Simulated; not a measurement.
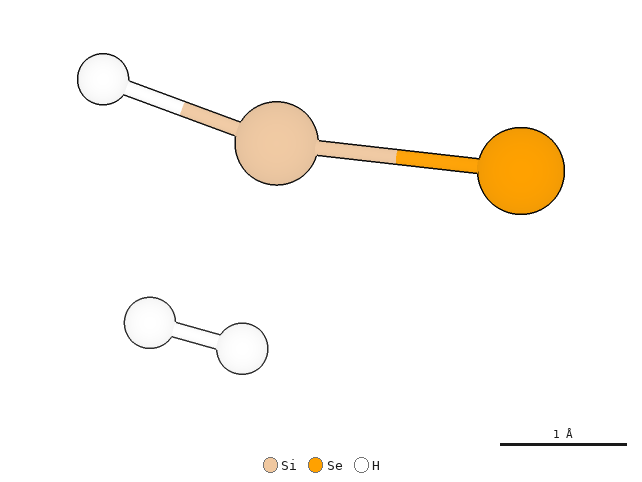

A ball-and-stick model of a molecule. Every bond is drawn as one stick, whatever its order.

State: charge +1, singlet. The computed structure is the end point of a PBE0-D4/def2-TZVP optimisation. No frequency run is at hand to confirm it as a minimum.

Description:

It has 5 atoms: 3 hydrogen, 1 selenium and 1 silicon (H3SeSi(+)). Judged by distances it falls into 2 fragments: HSeSi, H2. The point group is Cs. All atoms lie on one plane.

Run time: the PBE0-D4/def2-TZVP run behind this (5 atoms in its input) took 18 s (wall time) on 2 threads of Arm Neoverse V1. The host was shared with other jobs. The program was a development build.
